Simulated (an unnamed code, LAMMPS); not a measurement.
# Aqueous H3O+ and triflate, 4.2 mol of acid per kg of water at 300 K (156 atoms): cheaper and dearer calculations compared, part 3 of 5

Aim: see how far forces, energy, pressure and gap of aqueous H3O+ and triflate, 4.2 mol of acid per kg of water at 300 K (156 atoms) move when the settings change, and what each change costs. A setting counts as converged where the r.m.s. difference of forces stays under 1 % of the r.m.s. force.

unnamed code; Kohn-Sham DFT, PBE+D4, PAW (set soft_2), plane waves.

The cell: 52 O, 3 S, 3 C, 9 F and 89 H. The network of contacts between molecules at the start is that of the classical potential that made the cell. The density was typed from a rule of thumb and may lie off the real one at this temperature. Only the Γ point is sampled in the main run, in a cell whose shortest periodic width is 12 Å.

So far. Step 7 (Functional LDA (no dispersion)): Forces differ from the reference by 234 meV/Å r.m.s., 32 % of their size; the pressure by -1.9 GPa and the gap by -0.28 eV. Step 8 (Functional HSE06+D4): Forces differ from the reference by 408 meV/Å r.m.s., 57 % of their size; the pressure by -2.8 GPa and the gap by +1.9 eV. It took 7 min and 19 cycles; the reference's time can't be set against it, since the two runs asked for unlike analyses.

**9. K-mesh 2×2×2**

Large cells are often run on few k-points; this run checks whether the reference had enough.

This step: Kohn-Sham DFT, PBE+D4, PAW (set soft_2), plane waves (unnamed code).

input.yaml reads:

```yaml
crystal:
  lattice:
    - [11.82524, 0.0, 0.0]
    - [0.0, 11.82524, 0.0]
    - [0.0, 0.0, 11.82524]
  atoms:
    [... the 156 atom lines of step 3 ...]
kpoints:
  mp_grid: { grid: [2, 2, 2] }
hamiltonian:
  xc: pbe
  dispersion: d4
scf:
  occupations: { method: fixed }
output:
  forces: true
  stress: true
  populations: true
  dos:
    method: { smearing: { sigma: 0.15 } }
    de: 0.1
    projected: { site_lists: { C: [C], F: [F], H: [H], O: [O], S: [S] } }
  eigenvalues: true
```

Command:

```sh
dft run input.yaml --threads 8 --pin off --max-ram 15872MiB --backend cpu --events-out ev --progress --plain --runs-dir out
```

Numbers of over 12 decimals in the logs are rounded to 6 here.

Log:

```text
[...]
Crystal: 156 atoms, lattice volume = 1653.598 Å³
Basis set: ecut = 420 eV, 32423 PW (Γ), exchange–correlation on 160×160×160 points (8 copies of the dense FFT grid, shifted against one another)
Bands: 403, of which v1, the nominal top of the filled ones, is band 247 counted from 1 (246 counted from 0)
Symmetry: 1 space group operations
[...]
k-points: 8
[...]
SCF iter   1: F=—  HF=-41661.467994 eV  |F-HF|=—  |Δ(HF+E_count)|=         —  Δρ=4.43e-3  dr2=6.08e-1  ethr=1.77e-3  ⟨swp⟩=4.2  Hψ=12071  notcnv=0  defer=1225
[...]
SCF iter   9: F=—  HF=-41661.168518 eV  |F-HF|=—  |Δ(HF+E_count)|=   2.11e-8  Δρ=3.81e-6  dr2=2.35e-7  ethr=5.95e-10  ⟨swp⟩=2.0  Hψ=3928  notcnv=0  defer=1189
SCF iter  10: F=-41661.168518 eV  HF=-41661.168518 eV  |F-HF|=6.63e-8  |Δ(HF+E_count)|=   2.30e-8  Δρ=2.58e-6  dr2=8.87e-8  ethr=2.02e-11  ⟨swp⟩=16.0  Hψ=23725  notcnv=0
SCF 1 converged in 10 iterations: F = -41661.168518 eV  dr2 = 8.87e-8
[...]
SCF converged after 10 iterations
Free energy (F): -41661.168518 eV
[...]
Internal energy: -41661.168518 eV  (E = F + TS)
E sigma→0 (E₀):  -41661.168518 eV
Fermi energy:    -1.198870 eV
[...]
Σ components = -41661.168518   (vs F -41661.168518, Δ=0.00e0)
--- Forces (eV/Å), atoms counted from 1 ---
  atom   1  O     -1.81596031     0.53885656    -0.59775693
  atom   2  S      3.42792715     0.14431617    -0.51115639
  atom   3  O     -0.29203011    -0.39538826     2.15378888
  atom   4  O     -0.75291878    -0.54889353     0.02718892
[...]
atom 156  H     -0.49066176     0.78961301     0.58259216
  max |Σ_I F_I| component: 1.14e-4 eV/Å
--- Stress (GPa, compression-positive) ---
       -1.808867      -0.170850       0.405171
       -0.170850      -1.049016      -0.738247
        0.405171      -0.738247      -1.189850
  P = ⅓ Tr σ = -1.3492 GPa (-13.492 kbar)
--- Band table (eV; the first three rows and the last of 8) ---
[...]
--- Löwdin populations: 156 sites ---
  site symbol       q [e]
     0      O      6.7120
     1      S      3.6856
     2      O      6.7649
[...]
155      H      0.6012
  spilling = 0.012396 (of n_electrons = 494.000000)
```

It took 3.5 min on 8 threads of Arm Neoverse N1, shared host; peak memory 12 GiB.

The program notes that it cut back its work space to fit the memory limit.

Forces differ from the reference by 0.77 meV/Å r.m.s., 0.11 % of their size, well within a tolerance of 1 %; the energy by +0.074 meV/atom. It took 3.5 min and 10 cycles; the reference's time can't be set against it, since the two runs asked for unlike analyses.

**10. Charge +1 (smearing 0.025 eV, spin polarised)**

One electron is taken out with the atoms held, which probes the frontier levels; spin is allowed. Besides, the occupations change to fermi-dirac smearing of 0.025 eV.

input.yaml, the sections that differ from step 9:

```yaml
total_charge: 1
kpoints:
  mp_grid: { grid: [1, 1, 1] }
scf:
  occupations: { method: fermi_dirac, width: 0.025 }
  lower_state_search: "off"
output:
  forces: true
  stress: true
  populations: intrinsic
  dos:
    method: { smearing: { sigma: 0.15 } }
    de: 0.1
    projected: { site_lists: { C: [C], F: [F], H: [H], O: [O], S: [S] } }
  eigenvalues: true
  write_density: true
  write_potential: true
  volumetric_format: npy
magnetization:
  spin_polarized: true
# crystal, hamiltonian: as in step 9
```

Log:

```text
[...]
Crystal: 156 atoms, lattice volume = 1653.598 Å³
Basis set: ecut = 420 eV, 32423 PW (Γ), exchange–correlation on 160×160×160 points (8 copies of the dense FFT grid, shifted against one another)
Bands: 403, of which v1, the nominal top of the filled ones, is band 247 counted from 1 (246 counted from 0)
Symmetry: 1 space group operations
[...]
k-points: 1
[...]
SCF iter   1: F=—  HF=-41732.209176 eV  |F-HF|=—  |Δ(HF+E_count)|=         —  Δρ=6.36e-2 (↑6.36e-2 ↓6.36e-2)  dr2=2.50e2  dr2_m=0.00e0  M=0.000 μB ∫|m|=0.000 μB  β_m=0.30  ethr=3.10e-3  ⟨swp⟩=5.0  Hψ=1681  notcnv=0  defer=83
[...]
spin=Collinear: Resta preconditioning applied to the charge; magnetization (m = ρ↑ − ρ↓) channel mixes plain (no charge-response kernel on spin).
SCF iter   2: F=—  HF=-41670.330556 eV  |F-HF|=—  |Δ(HF+E_count)|=    6.19e1  Δρ=2.93e-2 (↑2.93e-2 ↓2.93e-2)  dr2=4.73e1  dr2_m=0.00e0  M=0.000 μB ∫|m|=0.000 μB  β_m=0.38  ethr=3.10e-3  ⟨swp⟩=3.0  Hψ=718  notcnv=0  defer=152
SCF iter   3: F=—  HF=-41662.709235 eV  |F-HF|=—  |Δ(HF+E_count)|=    7.62e0  Δρ=1.85e-2 (↑1.85e-2 ↓1.85e-2)  dr2=1.66e1  dr2_m=0.00e0  M=0.000 μB ∫|m|=0.000 μB  β_m=0.40  ethr=3.10e-3  ⟨swp⟩=3.0  Hψ=709  notcnv=0  defer=150
[...]
SCF iter  50: F=-41659.443379 eV  HF=-41659.443379 eV  |F-HF|=1.04e-9  |Δ(HF+E_count)|=  6.33e-10  Δρ=3.03e-7 (↑1.60e-7 ↓3.03e-7)  dr2=1.52e-9  dr2_m=5.98e-10  M=0.971 μB ∫|m|=1.045 μB  β_m=0.19  ethr=1.77e-12  ⟨swp⟩=5.5  Hψ=3276  notcnv=0
SCF iter  51: F=-41659.443379 eV  HF=-41659.443379 eV  |F-HF|=3.20e-10  |Δ(HF+E_count)|=  1.46e-11  Δρ=1.74e-7 (↑9.92e-8 ↓1.74e-7)  dr2=5.31e-10  dr2_m=2.31e-10  M=0.971 μB ∫|m|=1.045 μB  ethr=1.00e-12  ⟨swp⟩=4.5  Hψ=2994  notcnv=0
SCF 1 converged in 51 iterations: F = -41659.443379 eV  dr2 = 5.31e-10
[...]
SCF converged after 51 iterations
Magnetization: 0.9714 μB (246.9857 up, 246.0143 down)
Absolute magnetization: 1.0455 μB (∫|ρ↑−ρ↓|, with the PAW one-centre terms)
[...]
Per-site moments (μB) at R_I (Å): [(0.00098718, 0.599321), (-6.30223297475232e-5, 0.594893), (0.000827307, 0.594893), (0.00161537, 0.604146), (-9.064737792890462e-6, 0.556883), [...]
Free energy (F): -41659.443379 eV
[...]
Internal energy: -41659.386078 eV  (E = F + TS)
E sigma→0 (E₀):  -41659.414729 eV
Entropy (-TS):   -0.057301 eV (-0.367 meV/atom)
Fermi energy:    -1.898409 eV
[...]
Σ components = -41659.443379   (vs F -41659.443379, Δ=0.00e0)
--- Forces (eV/Å), atoms counted from 1 ---
  atom   1  O     -1.77729335     0.57489668    -0.68485787
  atom   2  S      3.32574190     0.17029816    -0.32304600
  atom   3  O     -0.27360137    -0.40159363     2.09993680
  atom   4  O     -0.66623441    -0.61573060    -0.11328516
[...]
atom 156  H     -0.48787040     0.84040209     0.56008749
  max |Σ_I F_I| component: 2.60e-5 eV/Å
--- Stress (GPa, compression-positive) ---
       -1.672360      -0.156110       0.398583
       -0.156110      -0.987671      -0.698913
        0.398583      -0.698913      -1.068619
  P = ⅓ Tr σ = -1.2429 GPa (-12.429 kbar)
--- Band table (eV) ---
[...]
--- intrinsic populations: 156 sites ---
  site symbol       q [e]    m [muB]
     0      O      6.8546     0.0013
     1      S      3.7418    -0.0002
     2      O      6.9141     0.0012
[...]
155      H      0.6075    -0.0008
  spilling = 0.000000 (of n_electrons = 493.000000)
```

Wall time 2.1 min (8 threads); peak memory 3.6 GiB; 16 min of CPU time.

The program notes that spin was on with no starting moments.

Keys that differ from the reference: magnetization.spin_polarized = true, scf.lower_state_search = "off", scf.occupations.method = "fermi_dirac", scf.occupations.width = 0.025 and total_charge = 1.

Forces differ from the reference by 70 meV/Å r.m.s., 9.7 % of their size. It took 2.1 min and 51 cycles; the reference's time can't be set against it, since the two runs asked for unlike analyses. The charged cell sits on a uniform background, and 5 levels, counted over both spins, are partly filled, with a moment of 0.97 μB; smearing, self-interaction or a start without moments can each leave the charge so.

The run gave:

```yaml
free_energy: -41659.4434 eV
free_energy_per_atom: -267.0477 eV/atom
scf_cycles: 51
pressure: -1.243 GPa
r_m_s_force_component: 0.7051 eV/Å
longest_force: 3.808 eV/Å
fermi_energy: -1.898 eV
levels_partly_filled_by_over_2_per_cent: 5
total_moment: 0.9714 μB
absolute_moment: 1.046 μB
```

Length of the force by element and coordination:

```
element  coordination  atoms  mean length of the force (eV/Å)  spread  least  most
      C           all      3                             3.30   0.368   2.94  3.81
      F           all      9                             1.26   0.408  0.716  2.09
      H           all     89                             1.04   0.390  0.133  2.96
      O           all     52                            0.868   0.516  0.265  2.21
      O             1      9                             1.50   0.567  0.527  2.21
      O             2     40                            0.651   0.241  0.265  1.15
      O             3      3                             1.86   0.269   1.50  2.15
      S           all      3                             2.52   0.742   1.55  3.35
```

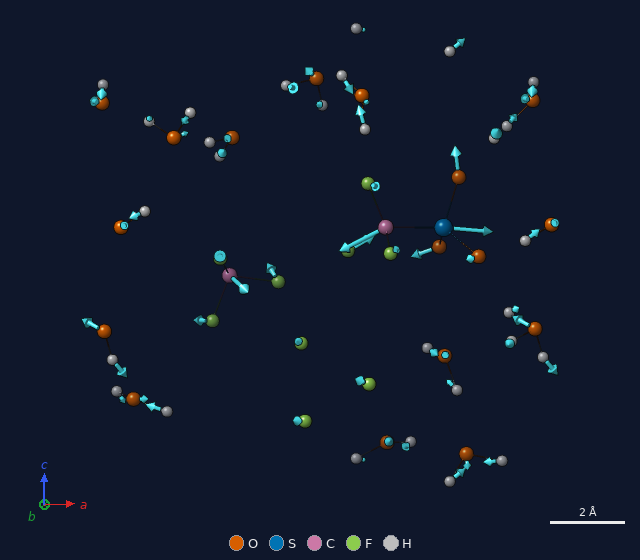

Forces as arrows; the longest in the cell is 3.81 eV/Å. Drawn is a slice 4 Å thick, seen along the normal of the ac plane. Bonds to atoms that aren't drawn are left out.

Intrinsic-atomic-orbital charges by element and coordination:

```
element  coordination  atoms  mean charge (e)  spread   least    most
      C           all      3            0.591  0.0161   0.570   0.609
      F           all      9           -0.250   0.018  -0.276  -0.223
      H           all     89            0.387  0.0161   0.362   0.434
      O           all     52           -0.763  0.0675  -0.914  -0.556
      O             1      9           -0.864  0.0207  -0.914  -0.843
      O             2     40           -0.755  0.0179  -0.788  -0.717
      O             3      3           -0.558   0.002  -0.561  -0.556
      S           all      3             2.24  0.0179    2.21    2.26
```

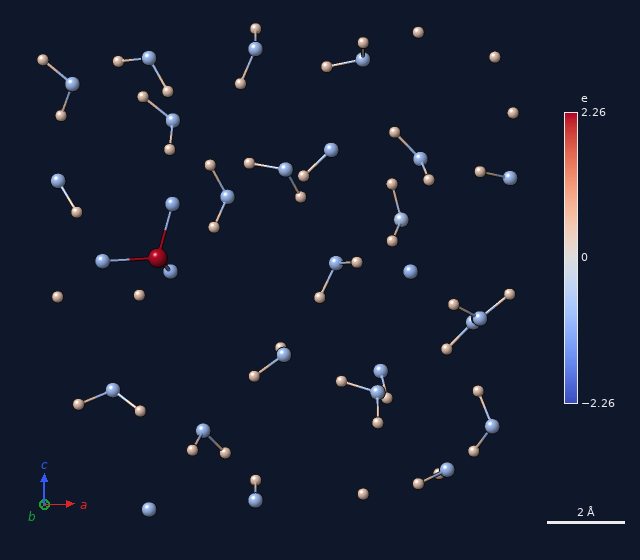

Atoms coloured by intrinsic-atomic-orbital charge. Drawn is a slice 4 Å thick, seen along the normal of the ac plane. Bonds to atoms that aren't drawn are left out.

Density of states as counts of states in windows of 1 eV (from the Fermi level), total and the larger projections:

```
from (eV)  to (eV)  total up  total down   O p   H s   F p   O s
      -18      -17      15.8        17.2   0.8   7.2   0.0  24.7
      -17      -13       0.0         0.0   0.0   0.0   0.0   0.0
      -13      -12       3.0         3.0   0.2   0.0   1.3   0.6
      -12      -11       0.0         0.0   0.0   0.0   0.0   0.0
      -11      -10       2.8         2.8   0.7   0.2   2.1   0.7
      -10       -9       0.4         0.4   0.1   0.0   0.3   0.1
       -9       -8      13.4        13.4   9.4   3.0   8.6   0.7
       -8       -7       7.8         7.7   9.8   3.6   0.5   0.6
       -7       -6      26.9        26.6  36.4  14.2   0.5   0.9
       -6       -5      18.3        18.6  18.8   5.3   9.4   1.3
       -5       -4      10.3        10.3   7.8   0.5  11.0   0.8
       -4       -3      22.8        22.6  27.4   2.6  11.8   2.7
       -3       -2      23.0        22.7  37.6   1.9   1.6   2.8
       -2       -1      20.0        19.8  36.2   0.7   0.5   1.4
       -1        0      36.9        35.5  71.2   0.3   0.0   0.2
        0        1       0.5         2.6   3.1   0.0   0.0   0.0
        1        4       0.0         0.0   0.0   0.0   0.0   0.0
        4        5       1.0         1.0   0.1   1.2   0.0   0.4
```

Between -26 and -18 eV lie 83 more states.

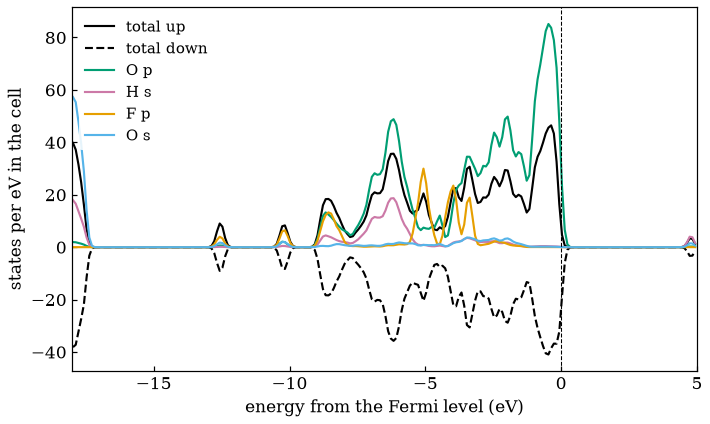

Total and projected density of states, with the broadening of the input. Down spins are drawn downwards.

The levels nearest the highest filled one (over half full), pooled over k-points and spins:

```
level less the highest filled one (eV)  occupation
                                -0.105       0.989
                               -0.0795       0.971
                               -0.0641       0.948
                               -0.0307       0.828
                                -0.013       0.703
                                     0       0.584
                                  4.78           0
                                  4.79           0
                                  5.31           0
                                  5.31           0
                                  5.46           0
                                  5.46           0
```

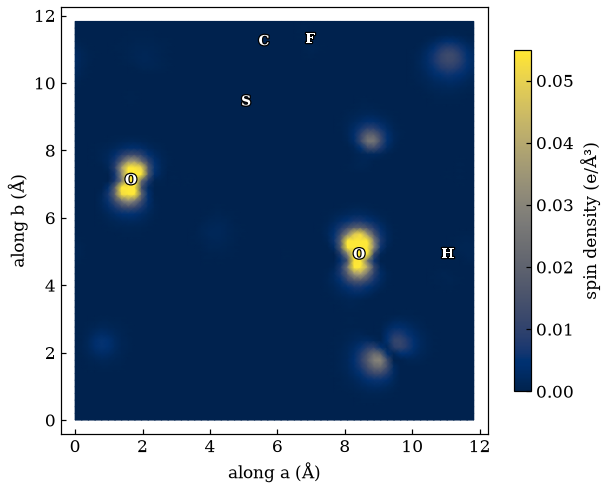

Spin density in the ab plane at fractional z = 0.223, with atoms of S and C and F and O and H within 0.2 Å of it.

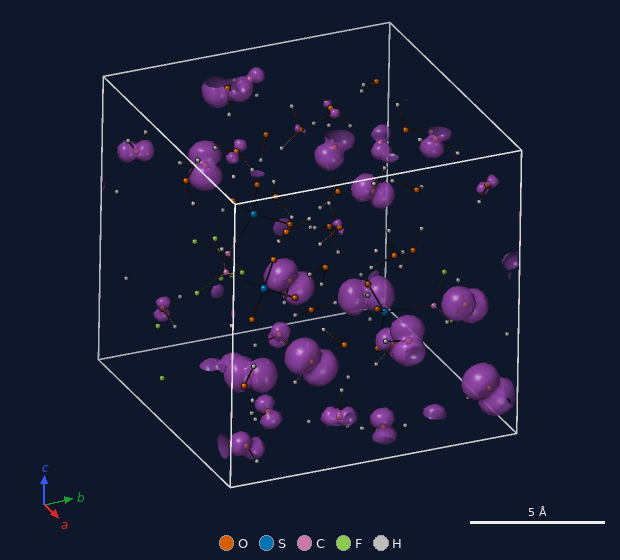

Surface of spin density = 0.0077 e/Å³, which holds about 70 % of the integral of its size. Bonds to atoms that aren't drawn are left out.

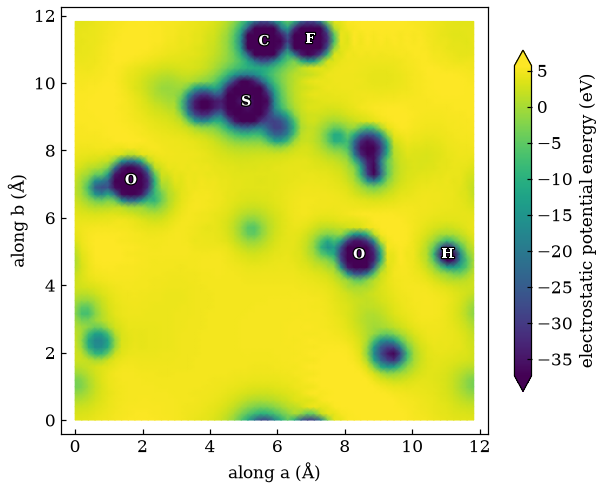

Electrostatic potential energy in the ab plane at fractional z = 0.223, with atoms of S and C and F and O and H within 0.2 Å of it. With pseudopotentials it is smooth inside the atoms' cores, unlike the true potential.

(Part 3 of 5 ends here.)

[Logs are printed without paths, hosts, clocks, repeated set-up lines and the standing remarks that a program may print on its own settings, such as how far it seeks lower states.]

[Hosts, paths, dates, database ids (printed as entryN), source tags and the programs' standing remarks are cut or masked in the printed files.]
